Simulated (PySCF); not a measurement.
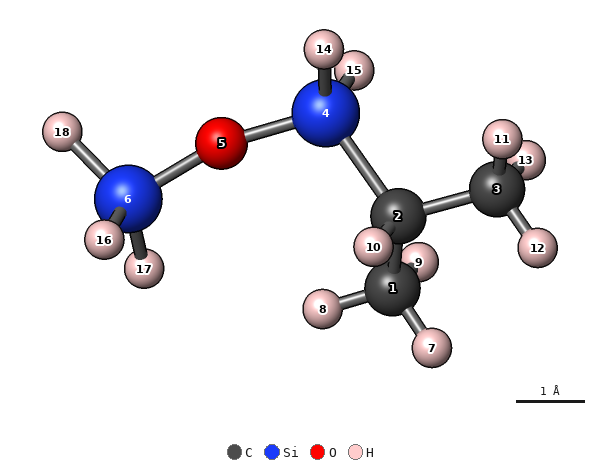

The structure as given in the input (ball-and-stick view, seen at a tilt; atoms are numbered from 1 in the order of the input). Bond lengths as drawn: C–C 1.53 Å, C–H 1.09 to 1.10 Å, C–Si 1.91 Å, H–Si 1.46 Å and O–Si 1.62 Å.

# NMR shielding calculation of C3H12OSi2

- system: C3H12OSi2, SMILES CC(C)[SiH2]O[SiH3]
- method: GIAO BHandHLYP/def2-SVP NMR shielding, non-relativistic, gas phase (PySCF 2.14.0)

The geometry comes from this level: GFN2-xTB. It belongs to a series of runs on one base structure; here: BHandHLYP/def2-SVP; aux def2-qzvpp-jkfit. Figures and captions count atoms from 1; the log counts them from 0 in places.

Input file:
```
{"job": {"kind": "nmr", "xc": "BHandHLYP", "basis": "def2-SVP", "pop": false, "scf": {"aux": "def2-qzvpp-jkfit"}}, "charge": 0, "multiplicity": 1}
C     -0.808774     1.408010    -0.605714
C     -1.024615    -0.023380    -0.115460
C     -2.421090    -0.504833    -0.501655
Si     0.317301    -1.208294    -0.774493
O      1.787252    -0.680028    -0.344268
Si     3.046018     0.177196     0.200487
H     -1.556836     2.079033    -0.183246
H      0.175750     1.768542    -0.315114
H     -0.885500     1.456366    -1.690515
H     -0.972012    -0.006721     0.980153
H     -2.596851    -1.514374    -0.137307
H     -3.185285     0.149830    -0.084007
H     -2.536369    -0.511992    -1.583502
H      0.188023    -2.537153    -0.174708
H      0.322662    -1.246757    -2.237790
H      2.973044     0.174325     1.660771
H      2.938617     1.537538    -0.328603
H      4.229906    -0.510988    -0.306207
```

The first line tells a small driver script what to run in PySCF; the rest is the geometry in Å.

Launch command:
```bash
OMP_NUM_THREADS=1 python <driver script> task.json out
```

Log:
```
final grid: 133152 points
cycle   1  E = -775.2802492197  dE =  4.215e-01  |g| = 6.967e-01  |ddm| = 3.869e+00
cycle   2  E = -775.2509581817  dE =  2.929e-02  |g| = 8.203e-01  |ddm| = 1.251e+00
cycle   3  E = -775.3787414861  dE = -1.278e-01  |g| = 5.763e-02  |ddm| = 7.385e-01
cycle   4  E = -775.3792998362  dE = -5.584e-04  |g| = 3.005e-02  |ddm| = 8.232e-02
cycle   5  E = -775.3795388805  dE = -2.390e-04  |g| = 2.994e-03  |ddm| = 3.176e-02
cycle   6  E = -775.3795411966  dE = -2.316e-06  |g| = 7.842e-04  |ddm| = 4.701e-03
cycle   7  E = -775.3795413482  dE = -1.515e-07  |g| = 2.306e-04  |ddm| = 9.529e-04
cycle   8  E = -775.3795413623  dE = -1.414e-08  |g| = 2.311e-05  |ddm| = 2.762e-04
cycle   9  E = -775.3795413625  dE = -1.903e-10  |g| = 6.274e-06  |ddm| = 4.862e-05
converged SCF energy = -775.3795413625

GIAO shielding tensors (ppm)
atom      isotropic    diamagn.    paramagn.     s11        s22        s33       span
  0 C      177.311     245.797     -68.486    168.468    170.305    193.160     24.692
  1 C      179.877     248.161     -68.284    175.515    177.210    186.907     11.392
  2 C      180.283     243.202     -62.919    168.959    174.568    197.323     28.364
  3 Si     452.208     881.845    -429.637    420.050    447.470    489.103     69.053
  4 O      335.748     396.145     -60.396    267.764    361.110    378.371    110.607
  5 Si     473.051     879.857    -406.806    444.772    449.066    525.315     80.543
  6 H       30.788      31.252      -0.465     26.599     28.450     37.314     10.715
  7 H       30.636      34.196      -3.560     25.120     29.863     36.927     11.807
  8 H       31.202      32.160      -0.957     28.096     28.721     36.788      8.692
  9 H       31.076      34.972      -3.896     27.118     29.583     36.527      9.409
 10 H       31.086      29.946       1.139     26.135     28.961     38.161     12.026
 11 H       30.943      29.394       1.549     26.788     28.500     37.540     10.752
 12 H       31.466      30.168       1.298     27.567     29.559     37.271      9.705
 13 H       27.227      31.320      -4.093     23.082     26.363     32.235      9.153
 14 H       27.458      31.547      -4.089     23.720     26.636     32.017      8.297
 15 H       27.165      31.022      -3.857     23.723     25.633     32.141      8.418
 16 H       27.105      31.053      -3.949     23.365     26.483     31.466      8.102
 17 H       27.137      28.824      -1.687     23.440     25.307     32.664      9.224
```

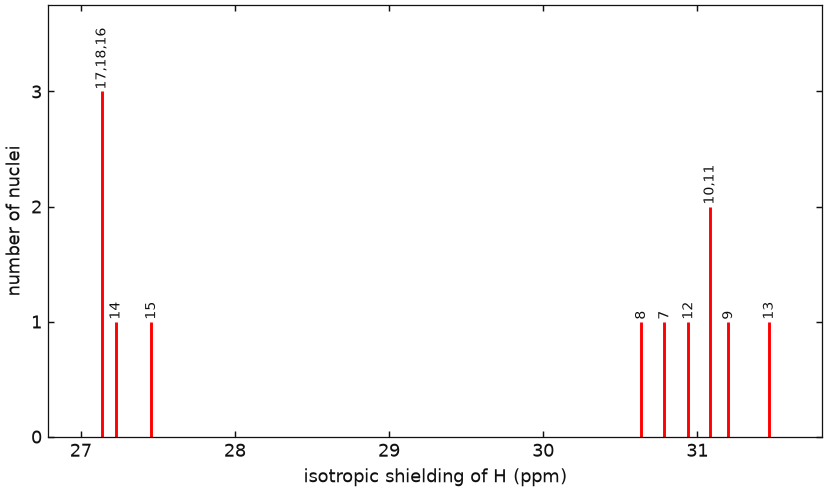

Isotropic shieldings of the hydrogen nuclei in this fixed geometry, labelled by atom number; shielding grows to the right, so chemical shift grows to the left. The least shielded is H17 (27.1 ppm), the most shielded H13 (31.5 ppm).

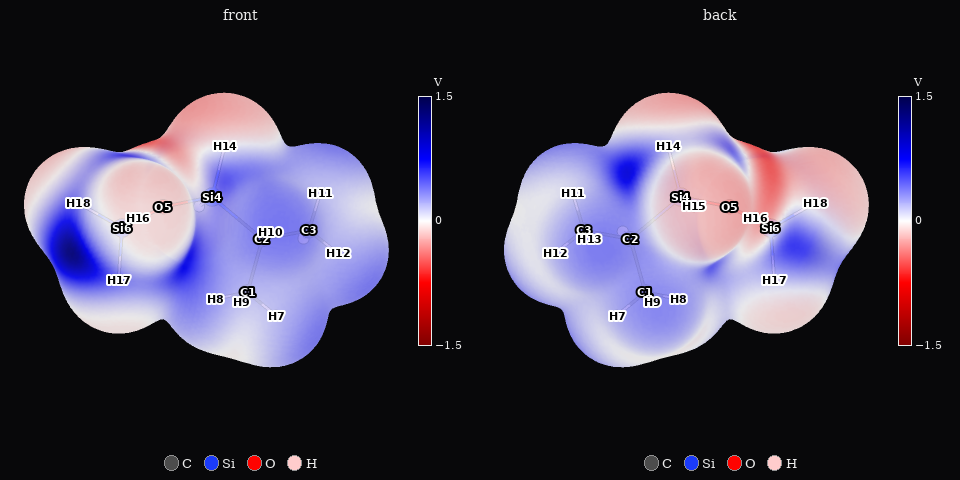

The molecular electrostatic potential painted on the density surface at 0.001 e/bohr³, seen at a tilt and from behind; red is negative and blue positive. A positive charge is drawn to the negative regions and a negative charge to the positive ones. Its dipole moment is 0.83 D.

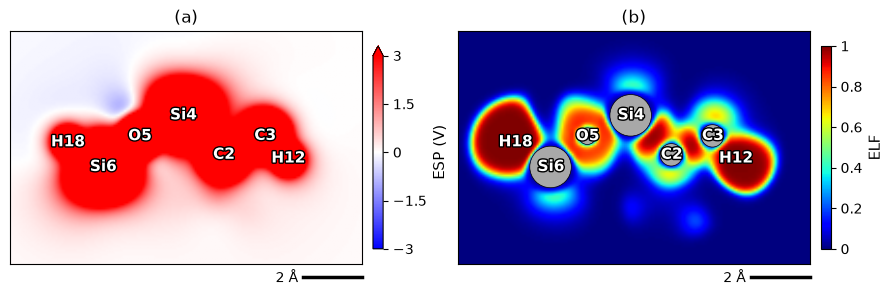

(a) molecular electrostatic potential; (b) electron localisation function on the plane of atoms C3, C2 and Si4. Grey discs, where drawn, cover atomic cores. The section cuts through C, Si, O and H sites. C–C (1.53 Å): the ELF peaks at about 0.95 between the atoms (a shared electron pair). Si–O (1.62 Å): the ELF peaks at about 0.85 between the atoms, which marks a shared but strongly polarised pair. C–Si (1.91 Å): the ELF peaks at about 1 between the atoms (a covalent bond). Si–H (1.46 Å): the ELF climbs to about 1 towards the hydrogen.

Summary:

| quantity | value |
| --- | --- |
| outcome | converged |
| total energy | −775.379541 hartree |
| HOMO | −8.98 eV |
| LUMO | 1.58 eV |
| dipole moment | 0.83 D |
| isotropic shielding, C | 177.3 to 180.3 ppm |
| isotropic shielding, Si | 452.2 to 473.1 ppm |
| isotropic shielding, O | 335.7 ppm |
| isotropic shielding, H | 27.1 to 31.5 ppm |
| hardware | 1 CPU thread, shared host |
| wall time | 19 s |
| peak memory | 0.73 GiB |

Notes:

Settings chosen away from the usual ones: BHandHLYP/def2-SVP; aux def2-qzvpp-jkfit.

Hardware: one thread of Arm Neoverse V2. The machine was shared with other jobs.
